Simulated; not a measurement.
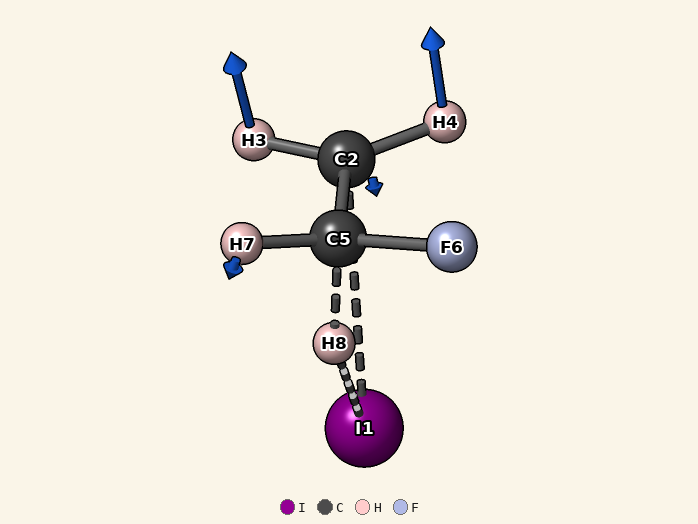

The arrows show one normal mode. Broken sticks mark bonds that form or break. Harmonic vibrations computed with RKS PBE0-D4/def2-TZVP, core potentials on I at a stationary point of the same level. It is a saddle point of order 1.

> Estimate its harmonic wavenumber.

954 cm⁻¹; it is mode 8 of 18 counted from the lowest.

Cost: the PBE0-D4/def2-TZVP vibrational analysis behind this (8 atoms in its input) took 64 s of wall time on 4 threads (processor not recorded). The program was a development build.
